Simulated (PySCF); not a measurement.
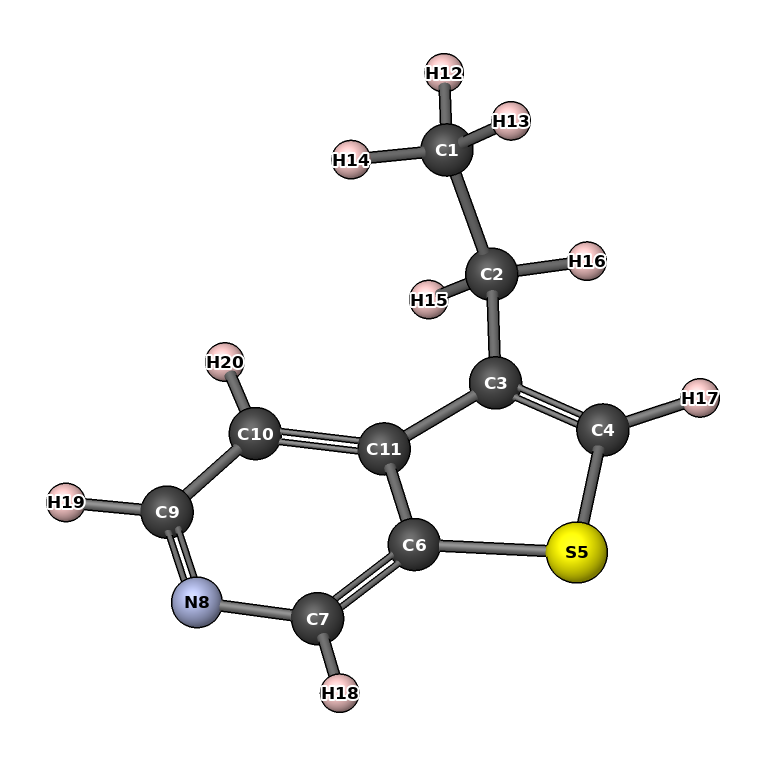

The questions are on isotropic NMR shieldings of the H atoms. The computed structure is the end point of a PBE0-D3(BJ)/def2-SVP optimisation. No frequency run is at hand to confirm it as a minimum. Properties computed with GIAO ωB97X-D/pcSseg-2 NMR shielding, non-relativistic, gas phase (PySCF 2.14.0).

Give the isotropic NMR shieldings of the H atoms atom by atom.

```
atom  σ (ppm)
 H12    30.00
 H13    30.38
 H14    29.84
 H15    28.35
 H16    28.52
 H17    23.93
 H18    22.00
 H19    22.52
 H20    23.54
```

Cost: the wB97X-D/pcSseg-2 NMR shielding run behind this (20 atoms in its input) took 2.2 min (wall time) on 2 threads of Intel Xeon 6975P-C, with a peak memory of 4.2 GiB. The host was shared, so the time is rough.
